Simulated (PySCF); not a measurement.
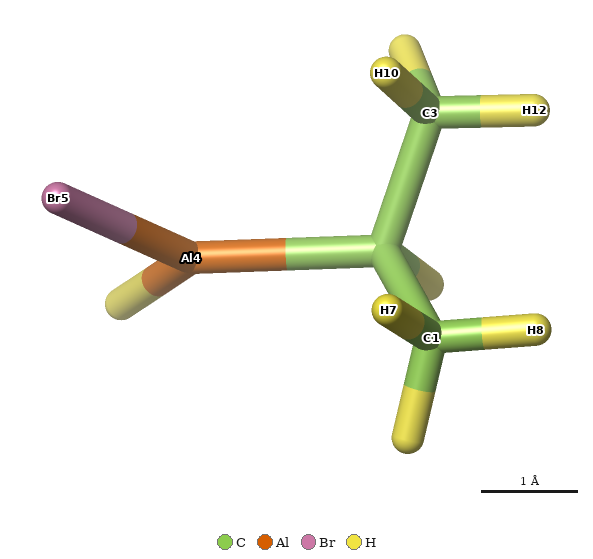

Fig. 1: The structure (stick view, seen at a tilt; atoms are numbered from 1 in the order of the input). Sticks mark near contacts. Bond lengths as drawn: Al–Br 2.25 Å, Al–C 2.01 Å, Al–H 1.54 Å, C–C 1.54 Å and C–H 1.09 to 1.10 Å.

**Run report: C₃H₈AlBr, NMR shielding calculation**

- system: C₃H₈AlBr, SMILES C[CH](C)[AlH][Br]
- method: GIAO PBE0/pcSseg-1 NMR shielding, non-relativistic, gas phase (PySCF 2.14.0)

The geometry comes from this level: GFN2-xTB. Figures and captions count atoms from 1; the log counts them from 0 in places.

### Input file
```
{"job": {"kind": "nmr", "xc": "PBE0", "basis": "pcSseg-1"}, "charge": 0, "multiplicity": 1}
C     -0.265673    -0.716782    -1.265125
C     -0.311554    -0.335982     0.228206
C     -0.963760     1.053519     0.374035
Al     1.525076    -0.370088     1.049308
Br     3.212852     0.946941     0.341150
H      0.100513    -1.736279    -1.395290
H      0.395862    -0.044592    -1.815428
H     -1.258245    -0.649004    -1.712637
H     -0.965940    -1.064259     0.736099
H     -0.341215     1.823082    -0.086959
H     -1.099211     1.310499     1.425713
H     -1.939513     1.076756    -0.113331
H      1.906420    -1.293325     2.216531
```

The first line tells a small driver script what to run in PySCF; the rest is the geometry in Å.

Run on 1 CPU thread, shared host.

Launched with:
```bash
OMP_NUM_THREADS=1 python <driver script> task.json out
```

### The program's output
```
coarse grid: 49000 points
cycle   1  E = -2934.8655143820  dE = -1.053e+00  |g| = 7.684e-01  |ddm| = 3.112e+00
cycle   2  E = -2934.8539980718  dE =  1.152e-02  |g| = 5.478e-01  |ddm| = 8.375e-01
cycle   3  E = -2934.9099642849  dE = -5.597e-02  |g| = 1.834e-01  |ddm| = 6.097e-01
cycle   4  E = -2934.9186593267  dE = -8.695e-03  |g| = 3.037e-02  |ddm| = 1.783e-01
cycle   5  E = -2934.9188267043  dE = -1.674e-04  |g| = 9.459e-03  |ddm| = 3.282e-02
cycle   6  E = -2934.9188483441  dE = -2.164e-05  |g| = 1.386e-03  |ddm| = 8.432e-03
cycle   7  E = -2934.9188486148  dE = -2.706e-07  |g| = 3.816e-04  |ddm| = 1.531e-03
final grid: 101568 points
cycle   8  E = -2934.9188623643  dE = -4.912e-08  |g| = 3.985e-04  |ddm| = 1.338e-03
cycle   9  E = -2934.9188623674  dE = -3.096e-09  |g| = 4.032e-04  |ddm| = 6.866e-04
cycle  10  E = -2934.9188623857  dE = -1.827e-08  |g| = 2.295e-05  |ddm| = 3.162e-04
cycle  11  E = -2934.9188623858  dE = -1.392e-10  |g| = 6.712e-06  |ddm| = 2.951e-05
```

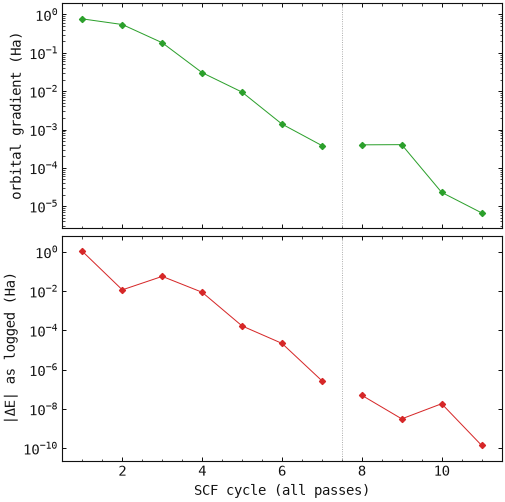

Fig. 2: Convergence of the self-consistent field: orbital gradient and size of the energy change against the SCF cycle. The dotted line marks the change from a coarse to the final integration grid. The first 7 cycles use a coarse grid, the final grid takes over at cycle 8, and the field converges after 11 cycles in all.

```
converged SCF energy = -2934.9188623858

GIAO shielding tensors (ppm)
atom      isotropic    diamagn.    paramagn.     s11        s22        s33       span
  0 C      166.623     247.140     -80.516    153.012    160.519    186.339     33.327
  1 C      162.294     248.689     -86.395    157.597    159.507    169.778     12.180
  2 C      166.643     247.156     -80.513    153.071    160.518    186.339     33.269
  3 Al     308.963     794.643    -485.680    234.779    340.566    351.542    116.763
  4 Br    2581.659    3125.065    -543.406   2110.371   2784.921   2849.684    739.314
  5 H       30.368      29.858       0.511     26.033     27.845     37.226     11.193
  6 H       30.403      30.636      -0.233     25.673     30.561     34.974      9.301
  7 H       30.560      30.005       0.555     26.434     27.914     37.333     10.898
  8 H       30.417      31.444      -1.028     26.160     28.865     36.226     10.066
  9 H       30.406      30.641      -0.235     25.678     30.560     34.979      9.301
 10 H       30.369      29.866       0.503     26.030     27.851     37.225     11.195
 11 H       30.557      30.005       0.552     26.432     27.907     37.332     10.900
 12 H       26.274      28.171      -1.897     21.982     24.308     32.533     10.551
```

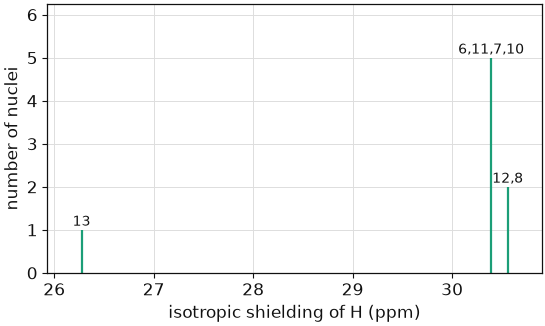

Fig. 3: Isotropic shieldings of the hydrogen nuclei in this fixed geometry, labelled by atom number; shielding grows to the right, so chemical shift grows to the left. The least shielded is H13 (26.3 ppm), the most shielded H8 (30.6 ppm).

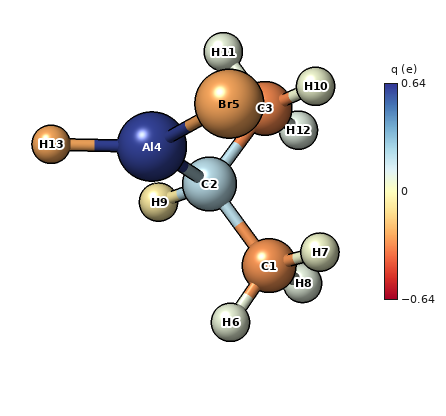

Fig. 4: ESP-fitted charges, as the colour of each atom (ball-and-stick view, seen at a tilt; atoms are numbered from 1 in the order of the input). By element: C −0.32 to +0.21, Al +0.61, Br −0.26 and H −0.26 to +0.09 e.

### Summary

```json
{"quantity": "outcome", "value": "converged"}
{"quantity": "total energy", "value": "−2934.918862 hartree"}
{"quantity": "HOMO", "value": "−7.51 eV"}
{"quantity": "LUMO", "value": "−1.38 eV"}
{"quantity": "dipole moment", "value": "1.81 D"}
{"quantity": "isotropic shielding, C", "value": "162.3 to 166.6 ppm"}
{"quantity": "isotropic shielding, Al", "value": "309.0 ppm"}
{"quantity": "isotropic shielding, Br", "value": "2581.7 ppm"}
{"quantity": "isotropic shielding, H", "value": "26.3 to 30.6 ppm"}
{"quantity": "wall time", "value": "18 s"}
{"quantity": "peak memory", "value": "0.77 GiB"}
```

Spin–orbit coupling is left out, which matters for the heavy atoms.

Hardware: one thread of Arm Neoverse V1. The machine was shared with other jobs.
